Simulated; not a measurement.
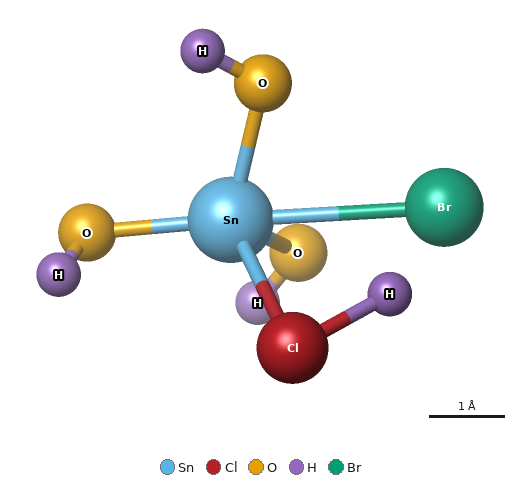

Figure 1. The input geometry (ball-and-stick view, seen at a tilt). Sticks mark near contacts.

**Geometry relaxation, with input and output: SnH₄BrClO₃**

System: SnH₄BrClO₃.
Method: RKS LDA/def2-SVP.

The input holds or restrains some coordinates. It belongs to a series of runs on one base structure; here: pulled along the bonds that form and break, towards end A.

Output:
```
The last accepted step is kept in [file] (removed where the run ends without a failure and the disk answers)
Engine: dft, x86_64-unknown-linux-gnu
Functional definition: SPW92
  exchange = slater_x
  correlation = pw_c
1492 factors; their error is unknown
mean field evaluation 1: about -94382.6809 eV, gradient 9.5e1 eV
mean field evaluation 2: about -94180.6560 eV, gradient 2.6e2 eV
mean field evaluation 4: about -94397.6991 eV, gradient 3.1e1 eV
mean field evaluation 8: about -94399.6875 eV, gradient 1.2e0 eV
mean field evaluation 16: about -94399.6089 eV, gradient 5.8e-3 eV
mean field -94399.60890105 eV, -3469.1216407606 hartree, gradient 1.6e-5 eV, S^2 0.000000; 0 other end points of the search recorded, 0 dependent functions left out
the calculation of the forces begins
reference -94399.60894006 eV, -3469.1216421942 hartree; 51, 51 occupied and 87, 87 virtual orbitals, 1492 factors
relax step   1: F+E_penalty+E_count = -94399.60890105 eV  Δ(F+E_penalty+E_count) = +0.000e0 eV  max|allowed force component| = 2.172e0 eV/Å  E_restraint = 28.61707263 eV  max|allowed force component, restraints' pulls added| = 2.743e1 eV/Å  Δτ_max = 0.0000 Å  (33 SCF iters, accepted)
  distance Sn 0 - Br 8 = 2.8900 Å
  distance H 9 - Cl 1 = 1.6174 Å
  distance Sn 0 - Cl 1 = 2.7600 Å
  distance H 9 - Br 8 = 1.8107 Å
these checks for a lower state are left out or cut short: starts, cluster_reference, orbital_swaps, neighbouring_geometries, increment
1492 factors; their error is unknown
mean field -94399.61504567 eV, -3469.1218665712 hartree, gradient 1.7e-5 eV, S^2 0.000000; 0 other end points of the search recorded, 0 dependent functions left out
the calculation of the forces begins
reference -94399.61508476 eV, -3469.1218680078 hartree; 51, 51 occupied and 87, 87 virtual orbitals, 1492 factors
relax step   2: F+E_penalty+E_count = -94399.61504567 eV  Δ(F+E_penalty+E_count) = -6.145e-3 eV  max|allowed force component| = 4.119e0 eV/Å  E_restraint = 12.71763786 eV  max|allowed force component, restraints' pulls added| = 1.819e1 eV/Å  Δτ_max = 0.1949 Å  (37 SCF iters, accepted)
  distance Sn 0 - Br 8 = 3.1844 Å
  distance H 9 - Cl 1 = 1.9420 Å
  distance Sn 0 - Cl 1 = 2.6796 Å
  distance H 9 - Br 8 = 1.6687 Å
these checks for a lower state are left out or cut short: starts, cluster_reference, orbital_swaps, neighbouring_geometries, increment
1492 factors; their error is unknown
mean field evaluation 32: about -94399.7905 eV, gradient 4.5e-1 eV
mean field -94399.70420789 eV, -3469.1251432221 hartree, gradient 7.5e-6 eV, S^2 0.000000; 0 other end points of the search recorded, 0 dependent functions left out
the calculation of the forces begins
reference -94399.70424726 eV, -3469.1251446691 hartree; 51, 51 occupied and 87, 87 virtual orbitals, 1492 factors
relax step   3: F+E_penalty+E_count = -94399.70420789 eV  Δ(F+E_penalty+E_count) = -8.916e-2 eV  max|allowed force component| = 5.081e0 eV/Å  E_restraint = 3.97815738 eV  max|allowed force component, restraints' pulls added| = 8.322e0 eV/Å  Δτ_max = 0.1914 Å  (36 SCF iters, accepted)
  distance Sn 0 - Br 8 = 3.4067 Å
  distance H 9 - Cl 1 = 2.2649 Å
  distance Sn 0 - Cl 1 = 2.5687 Å
  distance H 9 - Br 8 = 1.5509 Å
these checks for a lower state are left out or cut short: starts, cluster_reference, orbital_swaps, neighbouring_geometries, increment
1492 factors; their error is unknown
mean field -94400.04094303 eV, -3469.1375180104 hartree, gradient 1.2e-5 eV, S^2 0.000000; 0 other end points of the search recorded, 0 dependent functions left out
the calculation of the forces begins
reference -94400.04098290 eV, -3469.1375194757 hartree; 51, 51 occupied and 87, 87 virtual orbitals, 1492 factors
relax step   4: F+E_penalty+E_count = -94400.04094303 eV  Δ(F+E_penalty+E_count) = -3.367e-1 eV  max|allowed force component| = 3.639e0 eV/Å  E_restraint = 0.46080619 eV  max|allowed force component, restraints' pulls added| = 3.519e0 eV/Å  Δτ_max = 0.1950 Å  (33 SCF iters, accepted)
  distance Sn 0 - Br 8 = 3.6349 Å
  distance H 9 - Cl 1 = 2.5045 Å
  distance Sn 0 - Cl 1 = 2.4412 Å
  distance H 9 - Br 8 = 1.5127 Å
these checks for a lower state are left out or cut short: starts, cluster_reference, orbital_swaps, neighbouring_geometries, increment
1492 factors; their error is unknown
mean field -94400.37895525 eV, -3469.1499397306 hartree, gradient 6.4e-6 eV, S^2 0.000000; 0 other end points of the search recorded, 0 dependent functions left out
the calculation of the forces begins
reference -94400.37899544 eV, -3469.1499412074 hartree; 51, 51 occupied and 87, 87 virtual orbitals, 1492 factors
relax step   5: F+E_penalty+E_count = -94400.37895525 eV  Δ(F+E_penalty+E_count) = -3.380e-1 eV  max|allowed force component| = 8.973e-1 eV/Å  E_restraint = 0.04797033 eV  max|allowed force component, restraints' pulls added| = 8.248e-1 eV/Å  Δτ_max = 0.1991 Å  (36 SCF iters, accepted)
  distance Sn 0 - Br 8 = 3.7946 Å
  distance H 9 - Cl 1 = 2.5935 Å
  distance Sn 0 - Cl 1 = 2.3878 Å
  distance H 9 - Br 8 = 1.5038 Å
these checks for a lower state are left out or cut short: starts, cluster_reference, orbital_swaps, neighbouring_geometries, increment
1492 factors; their error is unknown
mean field -94400.39152706 eV, -3469.1504017358 hartree, gradient 1.0e-5 eV, S^2 0.000000; 0 other end points of the search recorded, 0 dependent functions left out
the calculation of the forces begins
reference -94400.39156710 eV, -3469.1504032073 hartree; 51, 51 occupied and 87, 87 virtual orbitals, 1492 factors
relax step   6: F+E_penalty+E_count = -94400.39152706 eV  Δ(F+E_penalty+E_count) = -1.257e-2 eV  max|allowed force component| = 9.564e-1 eV/Å  E_restraint = 0.03103410 eV  max|allowed force component, restraints' pulls added| = 5.498e-2 eV/Å  Δτ_max = 0.0779 Å  (31 SCF iters, accepted)
  distance Sn 0 - Br 8 = 3.7843 Å
  distance H 9 - Cl 1 = 2.5644 Å
  distance Sn 0 - Cl 1 = 2.3965 Å
  distance H 9 - Br 8 = 1.5073 Å
1492 factors; their error is unknown
mean field evaluation 64: about -94210.3757 eV, gradient 2.5e2 eV
```

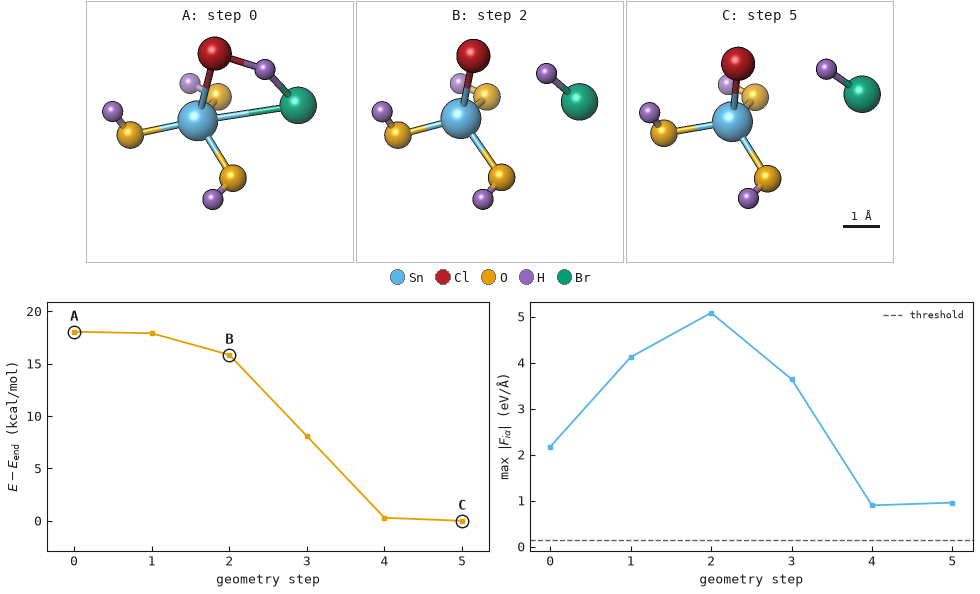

Figure 2. Frames of the restrained relaxation (ball-and-stick view, seen at a tilt) above the curves, on which the letters mark them (the first geometry is step 0 here and step 1 in the log).

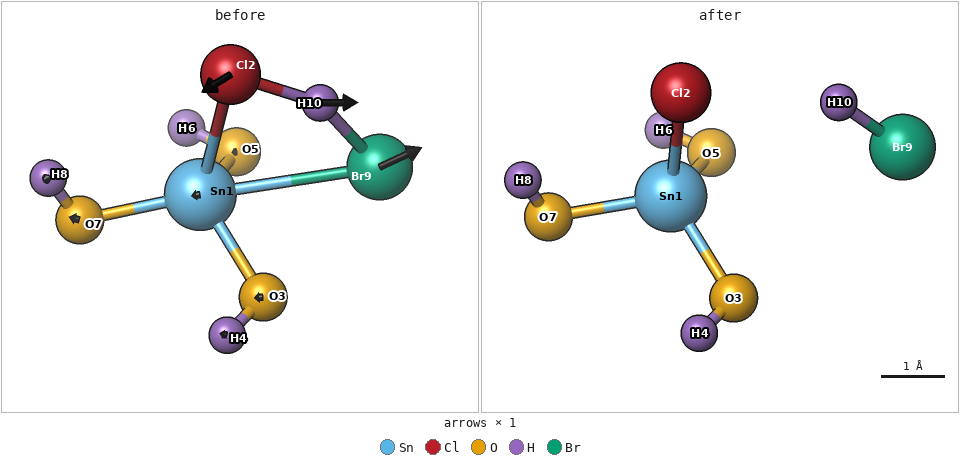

Figure 3. Before (left) and after (right) the restrained relaxation, at one scale (ball-and-stick view, seen at a tilt). The black arrows give the displacements, at true length. After 5 geometry steps the energy has fallen by 18.0 kcal/mol. The largest force component goes from 2.2 to 0.96 eV/Å. The atom that moves furthest after the best rigid fit is Br9 (0.78 Å). By element the largest moves are Br 0.78 Å, H 0.62 Å, Cl 0.59 Å, O 0.19 Å, Sn 0.15 Å. Among the contacts that change: Cl2–H10 1.617 → 2.564 Å, Sn1–Br9 2.890 → 3.784 Å, Sn1–Cl2 2.760 → 2.396 Å, Br9–H10 1.811 → 1.507 Å. Bonds break: Sn1–Br9 (2.89 → 3.78 Å). Among the angles that change: Cl2–Sn1–O7 109.5° → 101.4°, Cl2–Sn1–O3 109.4° → 112.1°, Sn1–O7–H8 109.5° → 107.0°. (Atoms are counted from 1 in the order of the input.)

```
mean field -94400.39152706 eV, -3469.1504017358 hartree, gradient 1.0e-5 eV, S^2 0.000000; 1 other end points of the search recorded, 0 dependent functions left out
the calculation of the forces begins
reference -94400.39156710 eV, -3469.1504032073 hartree; 51, 51 occupied and 87, 87 virtual orbitals, 1492 factors
Total energy: -94400.39156710 eV, -3469.1504032073 hartree
Atom 0 at    -0.084362    -0.120475    -0.048913 Å, force     0.012912     0.058018     0.462813 eV/Å
Atom 1 at    -0.191818    -0.338126     2.335229 Å, force     0.133514     0.213584    -0.414045 eV/Å
Atom 2 at     1.755129    -0.123793    -0.704319 Å, force     0.016560    -0.041724    -0.009255 eV/Å
Atom 3 at     2.065244    -1.052201    -0.767007 Å, force    -0.011199     0.024034    -0.001713 eV/Å
Atom 4 at    -0.956203     1.515593    -0.664075 Å, force    -0.009729    -0.001482    -0.009141 eV/Å
Atom 5 at    -1.886478     1.307770    -0.894812 Å, force     0.019410    -0.019082     0.010300 eV/Å
Atom 6 at    -1.071231    -1.726176    -0.633185 Å, force     0.020360     0.030741     0.024978 eV/Å
Atom 7 at    -1.362404    -2.195365     0.178146 Å, force    -0.003839     0.003887    -0.029065 eV/Å
Atom 8 at     1.827687     2.824489     1.362587 Å, force    -0.630948    -0.956366     0.738653 eV/Å
Atom 9 at     1.178735     1.828785     2.289647 Å, force     0.452960     0.688389    -0.773524 eV/Å
Dipole moment:    -0.329536    -0.572947     0.045725 e Å
```

Trajectory as extended XYZ (Å, eV, eV/Å), 6 frames, from step=1 to step=6:
```
10
Properties=species:S:1:pos:R:3:forces:R:3 step=1 energy=-94399.60890
Sn    0.0000    0.0000    0.0000    1.0662   1.6938   0.9095
Cl    0.0000    0.0000    2.7600   -0.0227  -0.0477  -1.0226
O     1.8483    0.0000   -0.6527    0.3934  -2.1717  -0.3508
H     2.1646   -0.9521   -0.7693   -0.2670   1.0309  -0.1043
O    -0.9232    1.5994   -0.6527   -1.7812  -0.5607  -0.3177
H    -1.8810    1.3686   -0.8751    1.0661   0.3090   0.1069
O    -0.9232   -1.5994   -0.6527   -0.7487  -0.8525   1.2896
H    -1.3778   -2.0650    0.1197    0.5252   0.4813  -1.0304
Br    1.5157    2.2857    0.9113   -0.5093  -0.3125   1.4184
H     0.8509    1.2833    2.2648    0.2779   0.4300  -0.8985
10
Properties=species:S:1:pos:R:3:forces:R:3 step=2 energy=-94399.61505
Sn   -0.0700   -0.1050    0.0309    2.6797   4.1192   1.2896
Cl   -0.0841   -0.1270    2.7104    0.0200   0.0268  -1.6723
O     1.8340   -0.0171   -0.6490   -0.9050  -1.1837   0.2811
H     2.1651   -0.9489   -0.7718   -0.2004   0.5187  -0.0228
O    -0.9300    1.5822   -0.6490   -0.5442  -1.1487   0.2403
H    -1.8775    1.3710   -0.8761    0.5818   0.1364   0.0806
O    -0.9367   -1.6208   -0.6527   -1.4608  -2.2447   0.0911
H    -1.3779   -2.0663    0.1162    0.0664  -0.0998  -0.5846
Br    1.6027    2.4214    1.0107   -0.8708  -1.0852   1.5954
H     0.9488    1.4310    2.1837    0.6333   0.9611  -1.2985
10
Properties=species:S:1:pos:R:3:forces:R:3 step=3 energy=-94399.70421
Sn   -0.1174   -0.1766    0.0705    3.2852   5.0807   1.1268
Cl   -0.1693   -0.2554    2.6374    0.0264   0.0465  -1.6949
O     1.8124   -0.0260   -0.6398   -1.4519  -0.7660   0.5904
H     2.1611   -0.9436   -0.7704   -0.1809   0.2805   0.0268
O    -0.9281    1.5620   -0.6410    0.0145  -1.4285   0.5456
H    -1.8713    1.3711   -0.8742    0.3344   0.0368   0.0667
O    -0.9583   -1.6560   -0.6591   -1.5018  -2.5131  -0.7596
H    -1.3835   -2.0765    0.1130   -0.3678  -0.6234  -0.0882
Br    1.6780    2.5361    1.0821   -0.7316  -0.9802   1.1987
H     1.0509    1.5854    2.1348    0.5736   0.8666  -1.0122
10
Properties=species:S:1:pos:R:3:forces:R:3 step=4 energy=-94400.04094
Sn   -0.1384   -0.2105    0.0830    2.4151   3.6393   0.1423
Cl   -0.2303   -0.3469    2.5187    0.0541   0.0921  -1.0034
O     1.7680   -0.0411   -0.6183   -1.1794  -0.4874   0.5352
H     2.1493   -0.9393   -0.7659   -0.2131   0.1843   0.0791
O    -0.9218    1.5221   -0.6202    0.1158  -1.1120   0.5034
H    -1.8630    1.3656   -0.8700    0.2346  -0.0421   0.0816
O    -0.9950   -1.7154   -0.6730   -0.8276  -1.4055  -0.5402
H    -1.4068   -2.1146    0.1124   -0.4565  -0.7062   0.1076
Br    1.7757    2.6860    1.1595   -0.6368  -0.9085   0.8855
H     1.1366    1.7148    2.1272    0.4939   0.7461  -0.7910
10
Properties=species:S:1:pos:R:3:forces:R:3 step=5 energy=-94400.37895
Sn   -0.1021   -0.1616   -0.0361    0.2542   0.5405   0.3531
Cl   -0.2259   -0.3385    2.3419    0.1054   0.1444  -0.3576
O     1.7570   -0.0755   -0.6497   -0.0956  -0.3052   0.0080
H     2.0950   -0.9954   -0.7400   -0.0254   0.1669   0.0047
O    -0.9411    1.5085   -0.6373   -0.1017  -0.2512   0.0171
H    -1.8818    1.3165   -0.8469    0.0915   0.0508   0.0097
O    -1.0448   -1.7705   -0.6563   -0.0625  -0.0661   0.0013
H    -1.4303   -2.1949    0.1399   -0.0043  -0.0525  -0.0268
Br    1.8450    2.8086    1.3003   -0.5959  -0.8973   0.7524
H     1.2032    1.8232    2.2375    0.4342   0.6696  -0.7618
10
Properties=species:S:1:pos:R:3:forces:R:3 step=6 energy=-94400.39153
Sn   -0.0844   -0.1205   -0.0489    0.0129   0.0580   0.4628
Cl   -0.1918   -0.3381    2.3352    0.1335   0.2136  -0.4140
O     1.7551   -0.1238   -0.7043    0.0166  -0.0417  -0.0093
H     2.0652   -1.0522   -0.7670   -0.0112   0.0240  -0.0017
O    -0.9562    1.5156   -0.6641   -0.0097  -0.0015  -0.0091
H    -1.8865    1.3078   -0.8948    0.0194  -0.0191   0.0103
O    -1.0712   -1.7262   -0.6332    0.0204   0.0307   0.0250
H    -1.3624   -2.1954    0.1781   -0.0038   0.0039  -0.0291
Br    1.8277    2.8245    1.3626   -0.6309  -0.9564   0.7387
H     1.1787    1.8288    2.2896    0.4530   0.6884  -0.7735
```

This output came from the following input.

Input:
```yaml
crystal:
  periodic: [false, false, false]
  atoms:
    - { symbol: Sn, position_ang: [0.0, 0.0, 0.0] }
    - { symbol: Cl, position_ang: [0.0, 0.0, 2.76] }
    - { symbol: O, position_ang: [1.8483, 0.0, -0.6527] }
    - { symbol: H, position_ang: [2.1646, -0.9521, -0.7693] }
    - { symbol: O, position_ang: [-0.9232, 1.5994, -0.6527] }
    - { symbol: H, position_ang: [-1.881, 1.3686, -0.8751] }
    - { symbol: O, position_ang: [-0.9232, -1.5994, -0.6527] }
    - { symbol: H, position_ang: [-1.3778, -2.065, 0.1197] }
    - { symbol: Br, position_ang: [1.5157, 2.2857, 0.9113] }
    - { symbol: H, position_ang: [0.8509, 1.2833, 2.2648] }
basis:
  gaussian: { orbitals: def2-SVP }
hamiltonian:
  xc: lda
relax:
  f_tol: 0.15
  max_steps: 25
  restrain:
    - { distance: [0, 8], at: 3.79, k: 30.0 }
    - { distance: [9, 1], at: 2.57, k: 30.0 }
    - { distance: [0, 1], at: 2.41, k: 30.0 }
    - { distance: [9, 8], at: 1.55, k: 30.0 }
```

Launched with:
```bash
dft run input.yaml --threads 4 --pin off --max-ram 5120MiB --backend cpu --events-out ev --progress --plain --runs-dir out
```

Key numbers:

| quantity | value |
| --- | --- |
| outcome | converged under the restraints of the input |
| total energy | −94400.3916 eV |
| mean-field energy | −94400.3916 eV |
| largest force (length of the vector) at the end, held atoms and coordinates included | 1.363 eV/Å |
| hardware | 4 threads of Intel Xeon @ 2.60GHz (Ice Lake), 24 GiB of memory available, shared host |
| wall time | 8.8 s (CPU time 29 s) |
| peak memory | 0.23 GiB |
